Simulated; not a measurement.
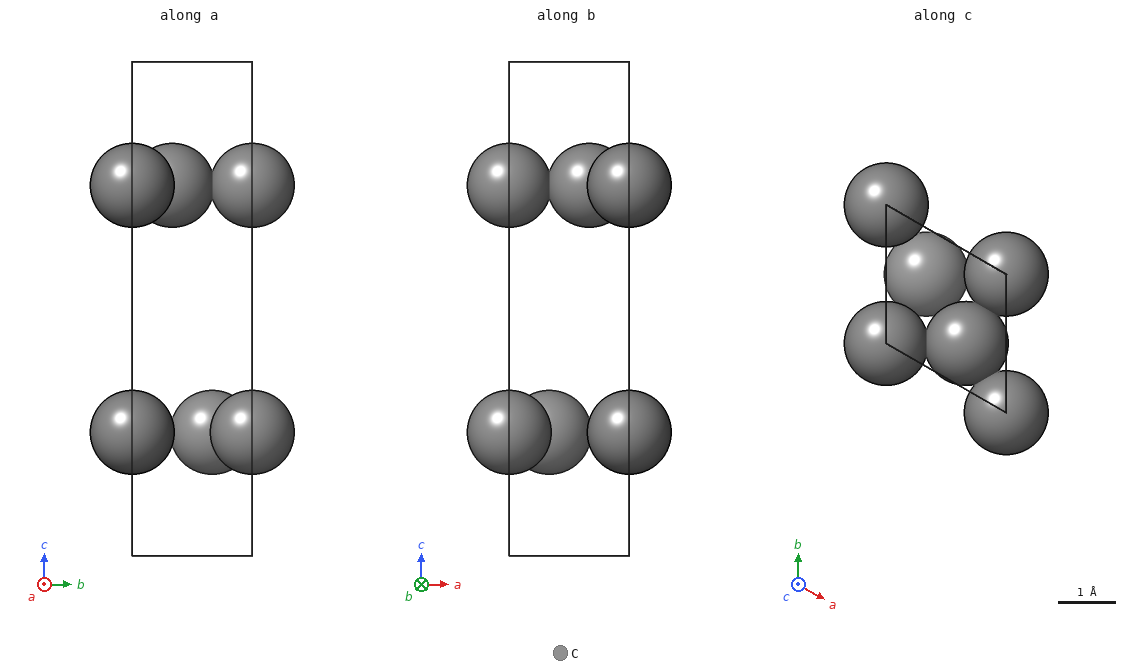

Space-filling drawing of the structure, looking along the a axis, along the b axis and along the c axis. The edges of the conventional unit cell are marked.

The box has a = 2.47 Å, b = 2.47 Å, c = 8.79 Å, α = 90.00°, β = 90.00°, γ = 120.00°.

The composition is C.

Question: Determine the space group.

Answer: P6_3/mmc (No. 194), with C on 2b and C on 2c.

Question: Give the prototype.

Answer: Graphite type.

Origin of the cell: a structure type known for this element. Earlier steps of the study may have refined or changed the cell and positions. It was run through an electronic-structure code as a DFT input.

Time and hardware: a run of the PBE single point behind this (4 atoms in its input) took 50 s on 2 threads (processor not recorded). The program was a development build.
